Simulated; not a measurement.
# Zn3F2: what a guessed cell relaxes into, part 2 of 4

Aim: relax a trial structure of Zn3F2 and see where it ends.

DFT PBE, scalar-relativistic, plane waves, PAW.

### Step 4. A loose first relaxation

input.yaml reads:

```yaml
crystal:
  lattice:
    - [1.72845096, 0.99792163, 5.31365463]
    - [-1.72845096, 0.99792163, 5.31365463]
    - [0.0, -1.99584325, 5.31365463]
  atoms:
    - { symbol: Zn, position: [0.5, 0.5, 0.5] }
    - { symbol: Zn, position: [0.37312144, 0.37312144, 0.37312144] }
    - { symbol: Zn, position: [0.62687856, 0.62687856, 0.62687856] }
    - { symbol: F, position: [0.76516081, 0.76516081, 0.76516081] }
    - { symbol: F, position: [0.23483919, 0.23483919, 0.23483919] }
basis:
  ecutwfc: 420
kpoints:
  mp_grid: { grid: [6, 6, 6] }
hamiltonian:
  xc: pbe
scf:
  occupations: { method: gaussian, width: 0.1 }
  lower_state_search: "off"
output:
  forces: true
  stress: true
  eigenvalues: true
relax:
  adjacent_minimum: "off"
  f_tol: 0.04
  max_steps: 70
  cell: { stress_tol: 0.4 }
```

On the command line:

```
$ dft run input.yaml --threads 1 --pin off --max-ram 2560MiB --backend cpu --events-out ev --progress --plain --runs-dir out
```

The program printed:

```text
Warning: RAYON_NUM_THREADS=1 ignored (pool sized by the plan → 1); use --threads N
basis.fft_grid_basis auto: the FFT boxes are laid along the combinations [[1, 0, -1], [0, 1, -1], [0, 0, 1]] of the cell's own vectors, 3.457, 3.457 and 5.676 Å long. The dense box has 24×24×40 points. Along the cell's own vectors, as sized, it would have 40×40×40, 2.78 times as many. Of the 12 symmetry operations that the crystal satisfies within crystal.symmetry.tolerance (time reversal apart; of a slab, those that keep its plane) the dense box along the cell's own vectors carries 12, and the one as laid loses 8 of those. basis.fft_grid_basis: typed keeps the cell's own vectors: state it where this run's energies or levels are differenced outside the engine with another run's, or held beside a run that keeps those vectors.
Engine: dft, x86_64-unknown-linux-gnu
Pseudopotentials: kind: paw
Pseudopotential: Zn, paw, valence charge 12, recommended cutoff 420 eV (normal), Zn.paw
Pseudopotential: F, paw, valence charge 7, recommended cutoff 420 eV (normal), F.paw
Functional definition: PBE
  parameter kappa = 0.804
  parameter beta = 0.06672455060314922
  exchange = pbe_x(kappa = kappa, mu = beta*pi^2/3)
  correlation = pbe_c(beta = beta)
Crystal: 5 atoms, lattice volume = 54.992 Å³
Basis set: ecut = 420 eV, 1067 PW (Γ), FFT grids on a1−a3, a2−a3, a3, exchange–correlation on 48×48×80 points (8 copies of the dense FFT grid, shifted against one another)
Bands: 30, of which v1, the nominal top of the filled ones, is band 25 counted from 1 (24 counted from 0)
Symmetry: 12 space group operations
Space group: R-3m (ITA 166), of the structure as read, at distance tolerance 3.8e-5 Å
k-points: 32 of 216
Non-local potential: Zn, projectors of the file, l = 0: 2, l = 1: 2, l = 2: 3, l = 3: 1
Non-local potential: F, projectors of the file, l = 0: 2, l = 1: 2, l = 2: 1
PAW form: soft (Blöchl's): semilocal exchange-correlation on the pseudo side does not see the compensation charge
PAW one-centre angular grid: Zn, 590 points (default); XC on 64 Gauss nodes
PAW one-centre angular grid: F, 110 points (default); XC on 64 Gauss nodes
Initial density: superposition of atomic densities (neutral atoms: chi_scale 0, normalization atom), corrected by the library's trained network
Initial wavefunctions: pseudopotential atomic-orbital guess
Functional: x = pbe(κ = 0.804, μ = 0.2195149727645171), c = pbe(β = 0.06672455060314922)
SCF iter   1: F=—  HF=-11567.406944 eV  |F-HF|=—  |Δ(HF+E_count)|=         —  Δρ=6.13e-3  dr2=3.11e-2  ethr=1.77e-3  ⟨swp⟩=6.4  Hψ=4423  notcnv=0
preconditioner: auto → LDOS  [metal: Δε(μ)=0.030 eV  Ē_g=13.177 eV  σ=0.100 eV  W_gap=0.17  n_scr=22 (ndim 8)  ℏωp=35.4 eV  f_vac=0.014  D(μ)=2.30/eV (n_scr^D=22)  β→1.0]
SCF iter   2: F=—  HF=-11567.407185 eV  |F-HF|=—  |Δ(HF+E_count)|=   2.41e-4  Δρ=6.63e-3  dr2=1.18e-2  ethr=6.22e-5  ⟨swp⟩=2.0  Hψ=2087  notcnv=0  defer=19
SCF iter   3: F=—  HF=-11567.401285 eV  |F-HF|=—  |Δ(HF+E_count)|=   5.90e-3  Δρ=1.69e-3  dr2=1.69e-3  ethr=2.37e-5  ⟨swp⟩=2.0  Hψ=1804  notcnv=0  defer=19
SCF iter   4: F=—  HF=-11567.400840 eV  |F-HF|=—  |Δ(HF+E_count)|=   4.45e-4  Δρ=4.61e-4  dr2=2.50e-4  ethr=3.38e-6  ⟨swp⟩=2.0  Hψ=1521  notcnv=0  defer=19
SCF iter   5: F=—  HF=-11567.400810 eV  |F-HF|=—  |Δ(HF+E_count)|=   2.96e-5  Δρ=1.42e-4  dr2=1.13e-5  ethr=5.00e-7  ⟨swp⟩=2.8  Hψ=1657  notcnv=0  defer=19
SCF iter   6: F=—  HF=-11567.400804 eV  |F-HF|=—  |Δ(HF+E_count)|=   5.90e-6  Δρ=6.31e-5  dr2=1.97e-6  ethr=2.26e-8  ⟨swp⟩=2.0  Hψ=1684  notcnv=0  defer=19
SCF iter   7: F=—  HF=-11567.400804 eV  |F-HF|=—  |Δ(HF+E_count)|=   5.90e-7  Δρ=3.56e-5  dr2=6.81e-7  ethr=3.94e-9  ⟨swp⟩=2.0  Hψ=1673  notcnv=0  defer=19
SCF iter   8: F=—  HF=-11567.400803 eV  |F-HF|=—  |Δ(HF+E_count)|=   9.76e-8  Δρ=1.43e-5  dr2=1.41e-7  ethr=1.36e-9  ⟨swp⟩=2.2  Hψ=1683  notcnv=0  defer=19
SCF iter   9: F=-11567.400803 eV  HF=-11567.400803 eV  |F-HF|=1.18e-9  |Δ(HF+E_count)|=   3.03e-8  Δρ=2.43e-6  dr2=3.14e-9  ethr=2.00e-10  ⟨swp⟩=7.2  Hψ=4192  notcnv=0
SCF 1 converged in 9 iterations: F = -11567.400803 eV  dr2 = 3.14e-9
relax step   1: F+E_penalty+E_count = -11567.40080342 eV  Δ(F+E_penalty+E_count) = +0.000e0 eV  max|allowed force component| = 3.629e0 eV/Å  Δτ_max = 0.0000 Å  P = +62.163 GPa  Ω = 54.992 Å³  (9 SCF iters, dr2 threshold 1.00e-7 eV, accepted)
[... from here on, the SCF cycles and remarks between the steps are left out ...]
relax step   2: F+E_penalty+E_count = -11569.54061624 eV  Δ(F+E_penalty+E_count) = -2.140e0 eV  max|allowed force component| = 1.473e0 eV/Å  Δτ_max = 0.0419 Å  P = +35.379 GPa  Ω = 60.573 Å³  energy of the carried Pulay correction = -1.755e-2 eV  (8 SCF iters, dr2 threshold 5.00e-7 eV, accepted)
relax step   3: F+E_penalty+E_count = -11570.92093120 eV  Δ(F+E_penalty+E_count) = -1.380e0 eV  max|allowed force component| = 1.398e0 eV/Å  Δτ_max = 0.0738 Å  P = +14.810 GPa  Ω = 67.284 Å³  energy of the carried Pulay correction = -3.656e-2 eV  (9 SCF iters, dr2 threshold 5.00e-7 eV, accepted)
relax step   4: F+E_penalty+E_count = -11571.80907238 eV  Δ(F+E_penalty+E_count) = -8.881e-1 eV  max|allowed force component| = 8.364e-1 eV/Å  Δτ_max = 0.1944 Å  P = +0.046 GPa  Ω = 73.524 Å³  energy of the carried Pulay correction = -5.247e-2 eV  (9 SCF iters, dr2 threshold 5.00e-7 eV, accepted)
relax step   5: F+E_penalty+E_count = -11572.05399735 eV  Δ(F+E_penalty+E_count) = -2.449e-1 eV  max|allowed force component| = 9.867e-2 eV/Å  Δτ_max = 0.1730 Å  P = -4.695 GPa  Ω = 75.282 Å³  energy of the carried Pulay correction = -5.669e-2 eV  (9 SCF iters, dr2 threshold 5.00e-7 eV, accepted)
relax step   6: F+E_penalty+E_count = -11572.13726199 eV  Δ(F+E_penalty+E_count) = -8.326e-2 eV  max|allowed force component| = 1.235e-1 eV/Å  Δτ_max = 0.0307 Å  P = -0.577 GPa  Ω = 72.158 Å³  energy of the carried Pulay correction = -4.912e-2 eV  (8 SCF iters, dr2 threshold 5.00e-7 eV, accepted)
relax step   7: F+E_penalty+E_count = -11572.15429600 eV  Δ(F+E_penalty+E_count) = -1.703e-2 eV  max|allowed force component| = 4.010e-2 eV/Å  Δτ_max = 0.0268 Å  P = -0.859 GPa  Ω = 71.263 Å³  energy of the carried Pulay correction = -4.688e-2 eV  (8 SCF iters, dr2 threshold 5.00e-7 eV, accepted)
relax step   8: F+E_penalty+E_count = -11572.15713089 eV  Δ(F+E_penalty+E_count) = -2.835e-3 eV  max|allowed force component| = 8.452e-3 eV/Å  Δτ_max = 0.0033 Å  P = +0.092 GPa  Ω = 70.875 Å³  energy of the carried Pulay correction = -4.591e-2 eV  (5 SCF iters, dr2 threshold 5.00e-7 eV, accepted)
relax step   9: F+E_penalty+E_count = -11572.60326045 eV  Δ(F+E_penalty+E_count) = -4.461e-1 eV  max|allowed force component| = 6.220e-3 eV/Å  Δτ_max = 0.0000 Å  P = +7.366 GPa  Ω = 70.875 Å³  stress off target by 1.50e1 GPa  SCF on the basis re-selected at this cell (its energy is not comparable with the rows above)  (9 SCF iters)
relax step  10: F+E_penalty+E_count = -11572.81162211 eV  Δ(F+E_penalty+E_count) = -2.084e-1 eV  max|allowed force component| = 1.320e-1 eV/Å  Δτ_max = 0.0027 Å  P = +4.510 GPa  Ω = 73.119 Å³  energy of the carried Pulay correction = -7.514e-3 eV  (7 SCF iters, dr2 threshold 5.00e-7 eV, accepted)
relax step  11: F+E_penalty+E_count = -11572.95170606 eV  Δ(F+E_penalty+E_count) = -1.401e-1 eV  max|allowed force component| = 1.424e-1 eV/Å  Δτ_max = 0.0079 Å  P = +2.304 GPa  Ω = 75.132 Å³  energy of the carried Pulay correction = -1.598e-2 eV  (7 SCF iters, dr2 threshold 5.00e-7 eV, accepted)
relax step  12: F+E_penalty+E_count = -11573.04942374 eV  Δ(F+E_penalty+E_count) = -9.772e-2 eV  max|allowed force component| = 6.904e-2 eV/Å  Δτ_max = 0.0109 Å  P = +1.179 GPa  Ω = 75.742 Å³  energy of the carried Pulay correction = -1.944e-2 eV  (6 SCF iters, dr2 threshold 5.00e-7 eV, accepted)
relax step  13: F+E_penalty+E_count = -11573.09761746 eV  Δ(F+E_penalty+E_count) = -4.819e-2 eV  max|allowed force component| = 5.404e-2 eV/Å  Δτ_max = 0.0128 Å  P = -0.078 GPa  Ω = 76.388 Å³  energy of the carried Pulay correction = -2.323e-2 eV  (6 SCF iters, dr2 threshold 5.00e-7 eV, accepted)
relax step  14: F+E_penalty+E_count = -11573.10568912 eV  Δ(F+E_penalty+E_count) = -8.072e-3 eV  max|allowed force component| = 5.609e-2 eV/Å  Δτ_max = 0.0106 Å  P = +0.345 GPa  Ω = 75.878 Å³  energy of the carried Pulay correction = -2.099e-2 eV  (6 SCF iters, dr2 threshold 5.00e-7 eV, accepted)
relax step  15: F+E_penalty+E_count = -11573.10799581 eV  Δ(F+E_penalty+E_count) = -2.307e-3 eV  max|allowed force component| = 2.692e-2 eV/Å  Δτ_max = 0.0047 Å  P = -0.118 GPa  Ω = 75.805 Å³  energy of the carried Pulay correction = -2.091e-2 eV  (6 SCF iters, dr2 threshold 5.00e-7 eV, accepted)
relax step  16: F+E_penalty+E_count = -11573.28206260 eV  Δ(F+E_penalty+E_count) = -1.741e-1 eV  max|allowed force component| = 3.963e-2 eV/Å  Δτ_max = 0.0000 Å  P = +2.230 GPa  Ω = 75.805 Å³  stress off target by 6.22e0 GPa  SCF on the basis re-selected at this cell (its energy is not comparable with the rows above)  (8 SCF iters)
relax step  17: F+E_penalty+E_count = -11573.37256429 eV  Δ(F+E_penalty+E_count) = -9.050e-2 eV  max|allowed force component| = 3.779e-2 eV/Å  Δτ_max = 0.0097 Å  P = +2.189 GPa  Ω = 76.157 Å³  energy of the carried Pulay correction = -1.234e-3 eV  (6 SCF iters, dr2 threshold 5.00e-7 eV, accepted)
relax step  18: F+E_penalty+E_count = -11573.43833006 eV  Δ(F+E_penalty+E_count) = -6.577e-2 eV  max|allowed force component| = 6.232e-2 eV/Å  Δτ_max = 0.0194 Å  P = +0.728 GPa  Ω = 78.548 Å³  energy of the carried Pulay correction = -8.743e-3 eV  (7 SCF iters, dr2 threshold 5.00e-7 eV, accepted)
relax step  19: F+E_penalty+E_count = -11573.49837881 eV  Δ(F+E_penalty+E_count) = -6.005e-2 eV  max|allowed force component| = 5.348e-2 eV/Å  Δτ_max = 0.0069 Å  P = +1.184 GPa  Ω = 78.067 Å³  energy of the carried Pulay correction = -7.470e-3 eV  (6 SCF iters, dr2 threshold 5.00e-7 eV, accepted)
relax step  20: F+E_penalty+E_count = -11573.52229623 eV  Δ(F+E_penalty+E_count) = -2.392e-2 eV  max|allowed force component| = 7.214e-2 eV/Å  Δτ_max = 0.0091 Å  P = +0.345 GPa  Ω = 79.190 Å³  energy of the carried Pulay correction = -1.166e-2 eV  (6 SCF iters, dr2 threshold 5.00e-7 eV, accepted)
relax step  21: F+E_penalty+E_count = -11573.52230729 eV  Δ(F+E_penalty+E_count) = -1.106e-5 eV  max|allowed force component| = 1.622e-2 eV/Å  Δτ_max = 0.0121 Å  P = -0.032 GPa  Ω = 79.782 Å³  energy of the carried Pulay correction = -1.400e-2 eV  (6 SCF iters, dr2 threshold 5.00e-7 eV, accepted)
relax step  22: F+E_penalty+E_count = -11573.61844782 eV  Δ(F+E_penalty+E_count) = -9.614e-2 eV  max|allowed force component| = 1.188e-2 eV/Å  Δτ_max = 0.0000 Å  P = +1.266 GPa  Ω = 79.782 Å³  stress off target by 3.58e0 GPa  SCF on the basis re-selected at this cell (its energy is not comparable with the rows above)  (8 SCF iters)
relax step  23: F+E_penalty+E_count = -11573.65930039 eV  Δ(F+E_penalty+E_count) = -4.085e-2 eV  max|allowed force component| = 4.966e-2 eV/Å  Δτ_max = 0.0109 Å  P = +1.208 GPa  Ω = 80.981 Å³  energy of the carried Pulay correction = -3.455e-3 eV  (6 SCF iters, dr2 threshold 5.00e-7 eV, accepted)
relax step  24: F+E_penalty+E_count = -11573.68610157 eV  Δ(F+E_penalty+E_count) = -2.680e-2 eV  max|allowed force component| = 2.805e-2 eV/Å  Δτ_max = 0.0103 Å  P = +0.712 GPa  Ω = 82.638 Å³  energy of the carried Pulay correction = -8.806e-3 eV  (7 SCF iters, dr2 threshold 5.00e-7 eV, accepted)
relax step  25: F+E_penalty+E_count = -11573.69487604 eV  Δ(F+E_penalty+E_count) = -8.774e-3 eV  max|allowed force component| = 1.398e-2 eV/Å  Δτ_max = 0.0102 Å  P = +0.178 GPa  Ω = 84.390 Å³  energy of the carried Pulay correction = -1.540e-2 eV  (8 SCF iters, dr2 threshold 5.00e-7 eV, accepted)
relax step  26: F+E_penalty+E_count = -11573.69265118 eV  Δ(F+E_penalty+E_count) = +2.225e-3 eV  max|allowed force component| = 2.642e-3 eV/Å  Δτ_max = 0.0055 Å  P = -0.018 GPa  Ω = 85.159 Å³  energy of the carried Pulay correction = -1.861e-2 eV  (8 SCF iters, accepted)
relax step  27: F+E_penalty+E_count = -11573.73672629 eV  Δ(F+E_penalty+E_count) = -4.408e-2 eV  max|allowed force component| = 7.000e-4 eV/Å  Δτ_max = 0.0000 Å  P = +0.422 GPa  Ω = 85.159 Å³  stress off target by 1.38e0 GPa  SCF on the basis re-selected at this cell (its energy is not comparable with the rows above)  (7 SCF iters)
relax step  28: F+E_penalty+E_count = -11573.74819509 eV  Δ(F+E_penalty+E_count) = -1.147e-2 eV  max|allowed force component| = 4.340e-3 eV/Å  Δτ_max = 0.0114 Å  P = +0.374 GPa  Ω = 86.650 Å³  energy of the carried Pulay correction = -3.776e-3 eV  (7 SCF iters, dr2 threshold 5.00e-7 eV, accepted)
relax step  29: F+E_penalty+E_count = -11573.74609463 eV  Δ(F+E_penalty+E_count) = +2.100e-3 eV  max|allowed force component| = 1.287e-2 eV/Å  Δτ_max = 0.0154 Å  P = -0.113 GPa  Ω = 89.443 Å³  energy of the carried Pulay correction = -1.243e-2 eV  (9 SCF iters, dr2 threshold 5.00e-7 eV, accepted)
relax step  30: F+E_penalty+E_count = -11573.74681830 eV  Δ(F+E_penalty+E_count) = -7.237e-4 eV  max|allowed force component| = 6.051e-3 eV/Å  Δτ_max = 0.0010 Å  P = -0.013 GPa  Ω = 89.408 Å³  energy of the carried Pulay correction = -1.230e-2 eV  (7 SCF iters, accepted)
relax step  31: F+E_penalty+E_count = -11573.76598292 eV  Δ(F+E_penalty+E_count) = -1.916e-2 eV  max|allowed force component| = 9.468e-3 eV/Å  Δτ_max = 0.0000 Å  P = +0.129 GPa  Ω = 89.408 Å³  stress off target by 4.56e-1 GPa  SCF on the basis re-selected at this cell (its energy is not comparable with the rows above)  (7 SCF iters)
relax step  32: F+E_penalty+E_count = -11573.76579929 eV  Δ(F+E_penalty+E_count) = +1.836e-4 eV  max|allowed force component| = 1.027e-3 eV/Å  Δτ_max = 0.0101 Å  P = +0.060 GPa  Ω = 91.169 Å³  energy of the carried Pulay correction = -4.399e-3 eV  (6 SCF iters, dr2 threshold 5.00e-7 eV, accepted)
relax step  33: F+E_penalty+E_count = -11573.76365616 eV  Δ(F+E_penalty+E_count) = +2.143e-3 eV  max|allowed force component| = 2.035e-3 eV/Å  Δτ_max = 0.0055 Å  P = +0.016 GPa  Ω = 92.152 Å³  energy of the carried Pulay correction = -7.161e-3 eV  (8 SCF iters, accepted)
relax step  34: F+E_penalty+E_count = -11573.77265054 eV  Δ(F+E_penalty+E_count) = -8.994e-3 eV  max|allowed force component| = 2.342e-4 eV/Å  Δτ_max = 0.0000 Å  P = +0.065 GPa  Ω = 92.152 Å³  stress off target by 2.13e-1 GPa  SCF on the basis re-selected at this cell (its energy is not comparable with the rows above)  (6 SCF iters)
basis re-selected at this cell: Δ(F+E_penalty+E_count) = -8.994e-3 eV, ΔP = +0.049 GPa vs the last step (what re-selecting the basis moved, of the pressure what is left beyond the Pulay correction that the steps carried, after the strain that the cell walked since its last selection, with what the two solves' SCF thresholds leave and, on support functions, any second-order correction that the steps lacked; it is no measure of the basis error at this ecutwfc). This SCF's stress stands 2.13e-1 GPa from its target on what of the cell is left free (relax.cell.stress_tol is 4.00e-1 GPa) and its largest allowed force component is 2.34e-4 eV/Å (relax.f_tol is 4.00e-2 eV/Å): within both
SCF converged after 6 iterations
Free energy (F): -11573.772651 eV
Harris-Foulkes:  -11573.772651 eV  (|F-HF|=1.44e-9)
Internal energy: -11573.765508 eV  (E = F + TS)
E sigma→0 (E₀):  -11573.769079 eV
Entropy (-TS):   -0.007142 eV (-1.428 meV/atom)
Fermi energy:    5.428645 eV
--- Per-component energies (eV) ---
  E_band       = -135.479118
  E_kinetic    = 802.220947
  E_local      = -7878.366177  (includes V_loc(G=0)·N_el)
  E_nonlocal   = 1994.321144
  E_hartree    = 3315.991589
  E_xc         = -566.919567
  E_vxc        = -354.577570  (∫ρ·V_xc dr)
  E_paw        = -5889.248596  (= ΣΔE_a)
  E_vpaw       = -1331.063931  (= ΣTr[D̂ρ^β])
  E_aug_tail   = 0.002950  (compensation charges beyond the density's cutoff)
  E_ewald      = -3351.767798
  E_smearing   = -0.007142  (= −TS)
  E_closure    = -0.000000  (closes the sum)
  Σ components = -11573.772651   (vs F -11573.772651, Δ=0.00e0)
--- Forces (eV/Å), atoms counted from 1 ---
  atom   1  Zn     0.00000000     0.00000000     0.00000000
  atom   2  Zn     0.00000000     0.00000000     0.00018382
  atom   3  Zn     0.00000000    -0.00000000    -0.00018382
  atom   4  F      0.00000000    -0.00000000    -0.00023419
  atom   5  F      0.00000000     0.00000000     0.00023419
  max |Σ_I F_I| component: 7.89e-30 eV/Å
--- Stress (GPa, compression-positive) ---
       -0.009481      -0.000000      -0.000000
       -0.000000      -0.009481       0.000000
       -0.000000       0.000000       0.212891
  P = ⅓ Tr σ = 0.0646 GPa (0.646 kbar)
--- Band table (eV; the first three rows and the last of 32) ---
  k-point 0: bands = ["-20.2357", "-19.5371", "-3.4262", "-3.4262", "-3.4082", "-2.5503", "-2.0378", "-2.0049", "-2.0049", "-1.8283", "-1.8283", "-1.6776", "-1.6776", "-1.3089", "-1.2534", "-1.2534", "-1.0528", "-1.0528", "-0.9715", "-0.6791", "-0.6791", "-0.5053", "0.7541", "0.7541", "2.2785", "4.8358", "6.9847", "9.0065", "13.3292", "15.0263"]
[... 3 lines left out ...]
--- Relaxed structure (28 steps of the walk, 28 accepted, 6 SCFs on fresh bases) ---
  F+E_penalty+E_count = -11573.77265054 eV   max|allowed force component| = 2.342e-4 eV/Å   (the final SCF, on the basis selected at the relaxed cell)
  cell:  # Å, volume = 92.1516 Å³
    - [1.5848346238665658, 0.9150047000324032, 10.591180780050124]
    - [-1.5848346238665658, 0.9150047000324032, 10.591180780050124]
    - [-3.8078342541686366e-33, -1.8300093900988004, 10.591180780911118]
  atoms:
    - { symbol: Zn, position: [0.5, 0.5, 0.5000000000000001] }
    - { symbol: Zn, position: [0.3613523053787866, 0.3613523053787866, 0.36135230537878665] }
    - { symbol: Zn, position: [0.6386476946212135, 0.6386476946212135, 0.6386476946212135] }
    - { symbol: F, position: [0.8019637178605701, 0.8019637178605701, 0.8019637178605702] }
    - { symbol: F, position: [0.1980362821394298, 0.1980362821394298, 0.19803628213942984] }
```

It took 2.8 min on 1 thread of Intel Xeon at 2.70GHz, shared host; peak memory 0.42 GiB.

Relaxation path:

```csv
step,E - E(step 1) (eV/cell),largest force component (eV/Å),pressure (GPa),volume (Å³)
1,0.0000,3.6286,62.16,54.99
2,-2.1398,1.4735,35.38,60.57
3,-3.5201,1.3975,14.81,67.28
4,-4.4083,0.8364,0.05,73.52
5,-4.6532,0.0987,-4.69,75.28
6,-4.7365,0.1235,-0.58,72.16
7,-4.7535,0.0401,-0.86,71.26
8,-4.7563,0.0085,0.09,70.88
9,-5.2025,0.0062,7.37,70.88
10,-5.4108,0.1320,4.51,73.12
11,-5.5509,0.1424,2.30,75.13
12,-5.6486,0.0690,1.18,75.74
13,-5.6968,0.0540,-0.08,76.39
14,-5.7049,0.0561,0.35,75.88
15,-5.7072,0.0269,-0.12,75.80
16,-5.8813,0.0396,2.23,75.80
17,-5.9718,0.0378,2.19,76.16
18,-6.0375,0.0623,0.73,78.55
19,-6.0976,0.0535,1.18,78.07
20,-6.1215,0.0721,0.34,79.19
21,-6.1215,0.0162,-0.03,79.78
22,-6.2176,0.0119,1.27,79.78
23,-6.2585,0.0497,1.21,80.98
24,-6.2853,0.0280,0.71,82.64
25,-6.2941,0.0140,0.18,84.39
26,-6.2918,0.0026,-0.02,85.16
27,-6.3359,0.0007,0.42,85.16
28,-6.3474,0.0043,0.37,86.65
29,-6.3453,0.0129,-0.11,89.44
30,-6.3460,0.0061,-0.01,89.41
31,-6.3652,0.0095,0.13,89.41
32,-6.3650,0.0010,0.06,91.17
33,-6.3629,0.0020,0.02,92.15
34,-6.3718,0.0002,0.06,92.15
```

Step 1 is the start. Steps 9, 16, 22, 27, 31, 34 each repeat the geometry before them on a plane-wave basis chosen anew, so the energy can jump there without any move. The walk judges its steps with a correction for the finite basis (Pulay term) that this column leaves out, so accepted steps can climb here and lower ones be refused.

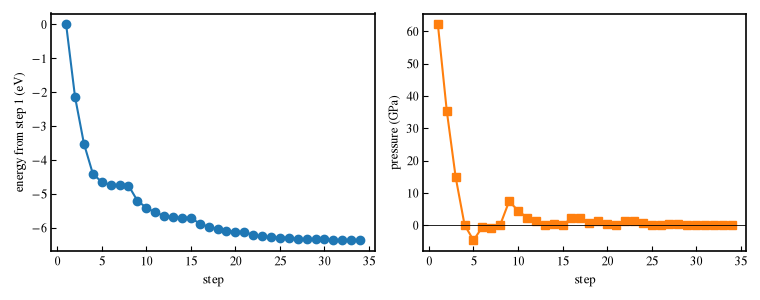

Energy and pressure along the relaxation.

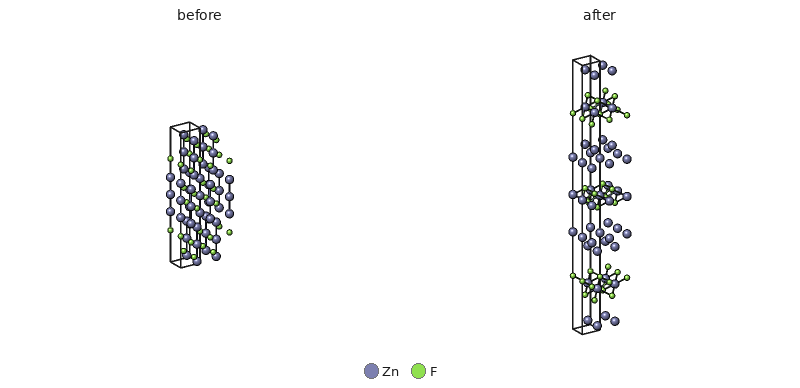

Before and after, at one scale.

Lengths and angles in the start's conventional setting:

|  | before | after | change |
| --- | --- | --- | --- |
| a (Å) | 3.457 | 3.170 | -8.3 % |
| b (Å) | 3.457 | 3.170 | -8.3 % |
| c (Å) | 15.941 | 31.774 | +99.3 % |
| volume (Å³/atom) | 11.00 | 18.43 | +67.6 % |
| shortest distance (Å) | 2.023 | 2.084 | +3.0 % |
| space group (0.01 Å) | R-3m | R-3m | same |

The end holds layers, chains or molecules that no bond joins, and this functional has no dispersion term, so the space between them comes out too large.

Forces and stress were held to the start's 12 operations: a distortion of lower symmetry was not tested.

[end of part 2 of 4]
